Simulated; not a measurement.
## Energy and gradient calculation of H2

- system: H2, multiplicity 3, SMILES [H][H]
- method: NEVPT2/Sapporo-DZP, ROHF, sfX2C

The geometry is that of the parent species in another charge or spin state. The geometry comes from this level: PBE0-D4/def2-TZVP.

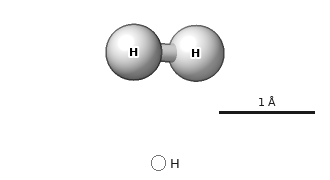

**Figure 1.** The structure as given in the input (ball-and-stick view, seen at a tilt). Bond lengths as drawn: H–H 0.75 Å.

The input:
```yaml
crystal:
  periodic: [false, false, false]
  atoms:
    - symbol: H
      position_ang: [0.319300, -0.099200, 0.165500]
    - symbol: H
      position_ang: [-0.319300, 0.099200, -0.165500]
basis:
  gaussian:
    orbitals: Sapporo-DZP.json
    fitting:
      mean_field: def2-universal-jkfit
magnetization:
  spin_polarized: false
  initial_magnetization: 2
hamiltonian:
  pseudopotentials:
    relativity: scalar
correlation:
  method: sc_nevpt2
  active_space:
    window: {electrons: 2, orbitals: 2}
  electrons: outside_noble_gas
accuracy: low
output:
  forces: true
```

Run as:
```bash
dft run run.yaml --threads 1 --pin off --max-ram 2610MiB --events-out events.jsonl --progress --plain --runs-dir runs
```

Log:
```
Functional definition: HF
  name "HF"
  exchange = exact_x
  correlation = 0
36 factors; integrals over basis functions are off by at most 1.6e-1 eV
mean field evaluation 1: about -20.1129 eV, gradient 8.6e0 eV
mean field evaluation 2: about -20.9385 eV, gradient 9.1e-1 eV
mean field evaluation 4: about -20.9491 eV, gradient 2.9e-4 eV
mean field -20.94910404 eV, -0.7698653736 hartree, gradient 2.5e-6 eV, S^2 2.000000; 0 other end points of the search recorded, 0 dependent functions left out
reference -20.94910404 eV, -0.7698653736 hartree; 2, 0 occupied and 8, 10 virtual orbitals, 36 factors
state -20.94910404 eV, -0.7698653736 hartree
state -20.94910404 eV, -0.7698653736 hartree; corrected -21.02073171 eV, -0.7724976420 hartree
the calculation of the forces begins
Total energy: -21.02073171 eV, -0.7724976420 hartree
Relativity: scalar
Atom 0 at     0.319300    -0.099200     0.165500 Å, force    13.166819    -4.090662     6.824643 eV/Å
Atom 1 at    -0.319300     0.099200    -0.165500 Å, force   -13.166819     4.090662    -6.824643 eV/Å
Dipole moment:    -0.000000     0.000000    -0.000000 e Å
```

Summary:

| quantity | value |
| --- | --- |
| outcome | converged |
| total energy | −0.772498 hartree |
| SCF energy | −0.769865 hartree |
| correlation energy | −0.002632 hartree |
| basis functions | 10 |
| largest force | 15.384 eV/Å |
| ⟨S²⟩ | 2.000 |
| SCF solution under orbital rotations | stable |
| hardware | 1 thread of Arm Neoverse V2, 24 GiB of memory available, shared host |
| peak memory | 0.084 GiB |

The input asks for low accuracy.

The run behind this (2 atoms in its input) took 0.06 s (wall time) on one thread of Arm Neoverse V2. The machine was shared with other jobs. The program was a development build.
